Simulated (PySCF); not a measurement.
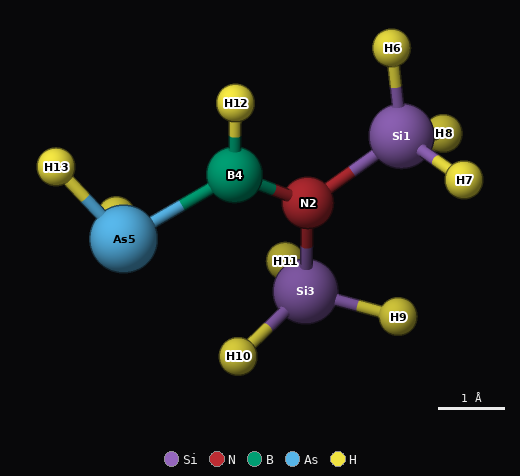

The input geometry (ball-and-stick view, seen at a tilt; atoms are numbered from 1 in the order of the input). Bond lengths as drawn: As–B 1.97 Å, As–H 1.54 to 1.55 Å, B–H 1.22 Å, B–N 1.48 Å, H–Si 1.45 to 1.60 Å and N–Si 1.74 to 1.76 Å.

**BSi$_{2}$AsNH$_{9}$: NMR shielding calculation**

The run: NMR shielding calculation of BSi$_{2}$AsNH$_{9}$, SMILES [SiH3]N([SiH3])B[AsH2]. Method and program: GIAO PBE0/pcSseg-1 NMR shielding, non-relativistic, gas phase (PySCF 2.14.0).

The geometry comes from this level: GFN2-xTB, MD frame at 1000 fs, 400 K. It belongs to a series of runs on one base structure; here: MD frame at 1000 fs, 400 K. Figures and captions count atoms from 1; the log counts them from 0 in places.

### Input
```
{"job": {"kind": "nmr", "xc": "PBE0", "basis": "pcSseg-1", "pop": false}, "charge": 0, "multiplicity": 1}
Si    -1.015300    -1.807800    -0.149500
N      0.222400    -0.655300     0.347800
Si     0.096000     0.972000    -0.263700
B      1.346700    -1.175900     1.151900
As     2.845500    -0.047700     1.739900
H     -0.669900    -3.212100    -0.072600
H     -2.132600    -1.633600     0.890700
H     -1.552000    -1.495700    -1.526800
H     -1.380500     1.048600    -0.057900
H      0.900200     1.822200     0.828300
H      0.563600     1.011400    -1.633500
H      1.483900    -2.375400     1.310900
H      4.030900    -1.040500     1.820700
H      3.108000     0.113200     0.229200
```

The first line tells a small driver script what to run in PySCF; the rest is the geometry in Å.

Machine: 1 CPU thread, shared host.

Launch command:
```bash
OMP_NUM_THREADS=1 python <driver script> task.json out
```

### What the program printed
```
coarse grid: 52704 points
cycle   1  E = -2898.9582448947  dE = -7.572e-01  |g| = 7.591e-01  |ddm| = 3.417e+00
cycle   2  E = -2898.9190788716  dE =  3.917e-02  |g| = 7.258e-01  |ddm| = 8.095e-01
cycle   3  E = -2898.9908362223  dE = -7.176e-02  |g| = 2.521e-01  |ddm| = 6.603e-01
cycle   4  E = -2899.0047430210  dE = -1.391e-02  |g| = 4.266e-02  |ddm| = 2.087e-01
cycle   5  E = -2899.0049722325  dE = -2.292e-04  |g| = 8.450e-03  |ddm| = 3.603e-02
cycle   6  E = -2899.0049873841  dE = -1.515e-05  |g| = 2.261e-03  |ddm| = 1.303e-02
cycle   7  E = -2899.0049891685  dE = -1.784e-06  |g| = 4.664e-04  |ddm| = 3.583e-03
final grid: 107480 points
cycle   8  E = -2899.0049797792  dE = -3.973e-08  |g| = 4.855e-04  |ddm| = 1.781e-03
cycle   9  E = -2899.0049797627  dE =  1.645e-08  |g| = 5.438e-04  |ddm| = 1.140e-03
cycle  10  E = -2899.0049798485  dE = -8.573e-08  |g| = 4.504e-05  |ddm| = 5.820e-04
cycle  11  E = -2899.0049798490  dE = -5.407e-10  |g| = 1.016e-05  |ddm| = 5.772e-05
```

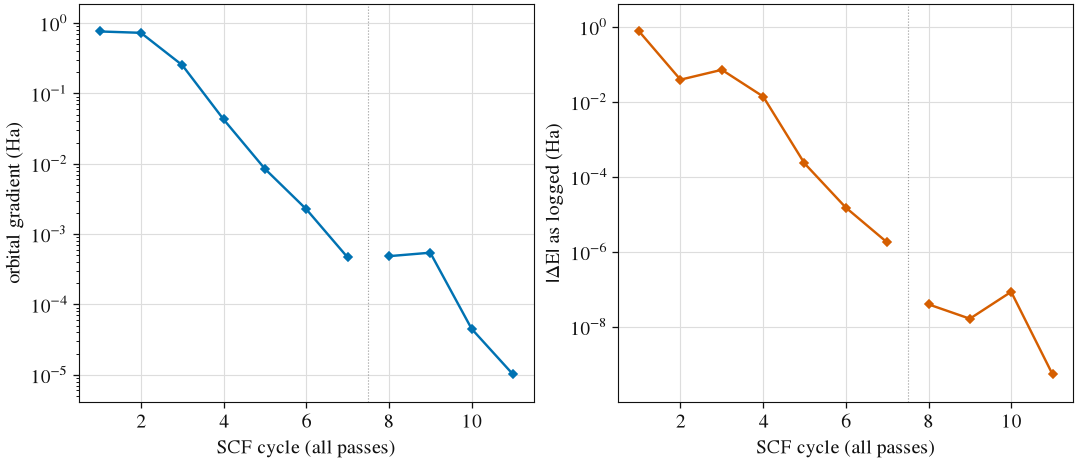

Convergence of the self-consistent field: orbital gradient and size of the energy change against the SCF cycle. The dotted line marks the change from a coarse to the final integration grid. The first 7 cycles use a coarse grid, the final grid takes over at cycle 8, and the field converges after 11 cycles in all.

```
converged SCF energy = -2899.0049798490

GIAO shielding tensors (ppm)
atom      isotropic    diamagn.    paramagn.     s11        s22        s33       span
  0 Si     387.382     878.788    -491.406    318.057    381.028    463.059    145.002
  1 N      149.839     329.863    -180.023     18.779    153.319    277.420    258.641
  2 Si     405.803     880.494    -474.691    372.224    410.161    435.024     62.800
  3 B       31.883     189.684    -157.800    -44.434     28.288    111.796    156.229
  4 As    1764.729    2879.284   -1114.555   1627.865   1760.224   1906.099    278.235
  5 H       26.750      28.961      -2.211     23.532     25.453     31.264      7.733
  6 H       25.986      28.106      -2.121     22.537     24.301     31.118      8.580
  7 H       26.262      28.494      -2.232     22.918     24.899     30.968      8.049
  8 H       26.125      30.160      -4.036     22.472     25.290     30.612      8.140
  9 H       24.524      28.237      -3.713     19.695     26.589     27.288      7.593
 10 H       26.990      30.218      -3.228     23.915     24.716     32.339      8.424
 11 H       23.486      28.588      -5.102     19.020     21.985     29.453     10.432
 12 H       28.045      28.685      -0.640     21.383     22.846     39.906     18.523
 13 H       28.671      29.441      -0.770     21.189     26.850     37.974     16.785
```

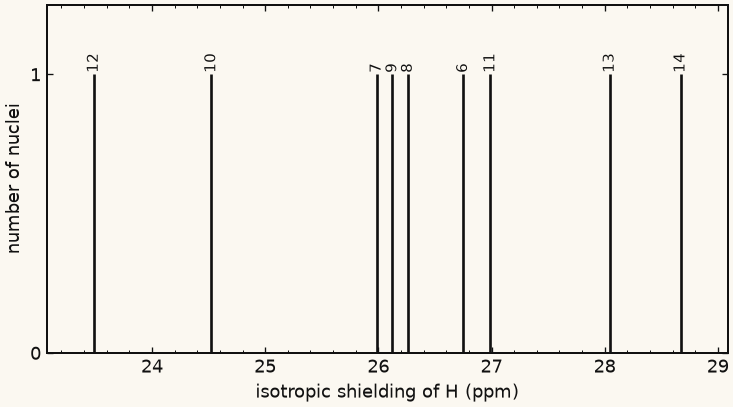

Isotropic shieldings of the hydrogen nuclei in this fixed geometry, labelled by atom number; shielding grows to the right, so chemical shift grows to the left. The least shielded is H12 (23.5 ppm), the most shielded H14 (28.7 ppm).

### Key numbers

| quantity | value |
| --- | --- |
| outcome | converged |
| total energy | −2899.004980 hartree |
| HOMO | −6.98 eV |
| LUMO | −0.90 eV |
| dipole moment | 1.45 D |
| isotropic shielding, Si | 387.4 to 405.8 ppm |
| isotropic shielding, N | 149.8 ppm |
| isotropic shielding, B | 31.9 ppm |
| isotropic shielding, As | 1764.7 ppm |
| isotropic shielding, H | 23.5 to 28.7 ppm |
| wall time | 56 s |
| peak memory | 0.87 GiB |

Spin–orbit coupling is left out, which matters for the heavy atoms.

Hardware: one thread of Intel Xeon at 2.5 GHz. The machine was shared with other jobs.
